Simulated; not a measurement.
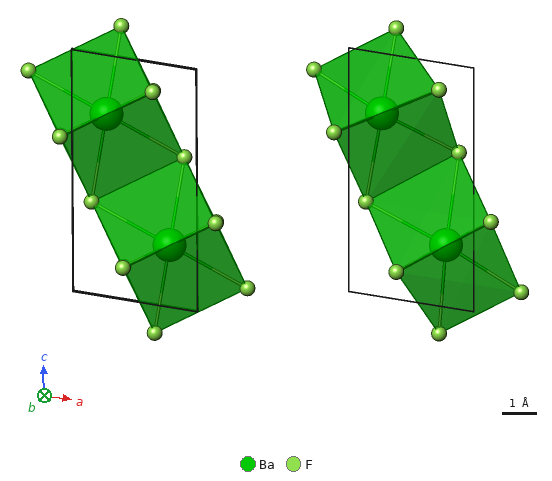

Two geometries of crystalline BaF2 (built on the TiS2-12 type type), drawn at one scale. One is the start of a relaxation, the other its converged end. The picture is a polyhedral view of the cell of the calculation, reduced to other axes, seen along the b axis. Lengths and directions refer to the drawn axes.

Method: DFT, PBEsol, plane waves, PAW. Settings: plane-wave cutoff 420 eV; k-point mesh 6 × 6 × 6; occupations fermi dirac; smearing width 0.05 eV; no spin polarisation; cell and atoms relaxed; force threshold 0.01 eV/Å; at most 120 steps.

### Which geometry has the lower energy?

The left one is the relaxed one. Case: shaken. Over 4 accepted moves (6 points after the start) the energy falls by 50.1 meV per atom. Largest force component: 0.96 eV/Å at the start, 0.00013 eV/Å at the end. Pressure: 0.01 GPa at the start and −0.01 GPa at the end. At 2 points the geometry stayed and the basis and grid were re-selected for the new cell (energy shift of 0.9 meV per atom at most each time). The atom that moves furthest relative to the cell is an F atom (0.26 Å roughly along [−3 1 0]). By element the largest moves are F 0.26 Å, Ba 0.12 Å. Cell: a 4.351 → 4.340 Å (−0.3 %), b 4.370 → 4.340 Å (−0.7 %), c 7.554 → 7.517 Å (−0.5 %), α 74.1° → 73.2°, β 89.8° → 90.0°, γ 60.1° → 60.0°. Volume −2.3 %. Some distances before and after: Ba–F 2.964 → 2.658 Å, Ba–F 2.912 → 2.658 Å, Ba–F 2.411 → 2.658 Å, Ba–F 2.802 → 2.658 Å. Among the angles between lasting bonds that change: Ba–F–Ba 99.7° → 109.5°, Ba–F–Ba 118.2° → 109.5°, Ba–F–Ba 102.7° → 109.5°. The space group (tolerance 0.01 Å) goes from P1 (No. 1) to Fm-3m (No. 225). Cost: 2.2 min on 2 threads of Arm Neoverse V2, on a shared host, peak memory 0.57 GiB.
